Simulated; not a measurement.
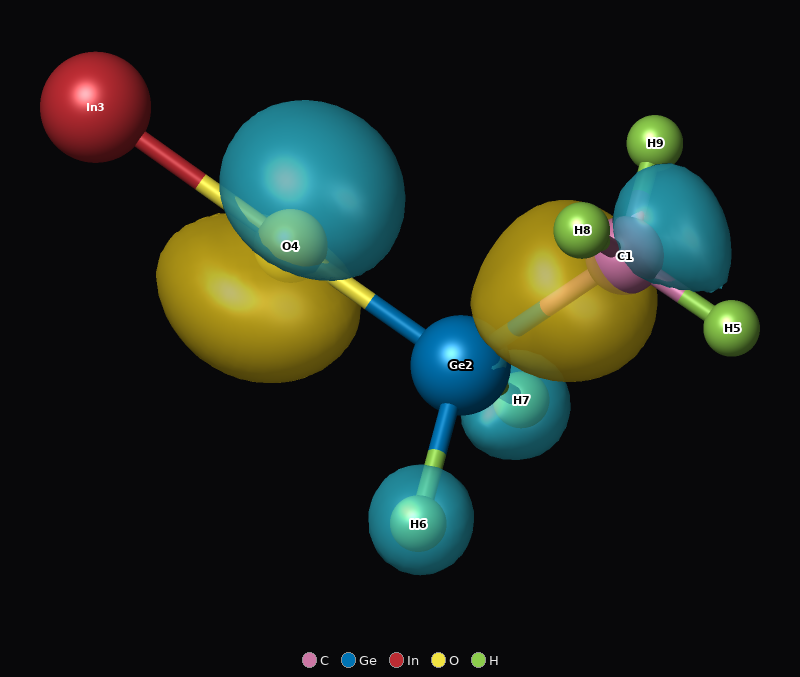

Figure. CH5GeInO. The HOMO−1 at ±0.15 Å⁻³ᐟ² (yellow and cyan are the two phases), seen at a tilt.

Geometry: B3LYP-D3(BJ)/def2-SVP; core potentials replace the inner electrons of In.

These are results of isolated molecule in a Gaussian basis; Kohn-Sham density functional theory, functional PBE0, not measurements.

```xyz
9

C    -1.1403    0.3268   -0.3717
Ge   -0.0438   -1.2744   -0.0672
In    3.1898   -0.2695    1.6539
O     1.4605   -0.8134    0.7334
H    -2.0840    0.0609   -0.8735
H     0.2852   -1.9556   -1.4231
H    -0.8146   -2.2800    0.8301
H    -0.5946    1.0436   -1.0038
H    -1.3754    0.8120    0.5877
```

### Where does this orbital lie, and at what energy?

By Hirshfeld shares it lies mainly on O4 (about 50 %), C1 (about 15 %), Ge2 (about 15 %) and In3 (about 10 %). Its energy is −7.37 eV.

The run behind this (9 atoms in its input) took 11 s on 2 threads of Intel Xeon at 2.7 GHz. The host was shared with other jobs. The program was a development build.
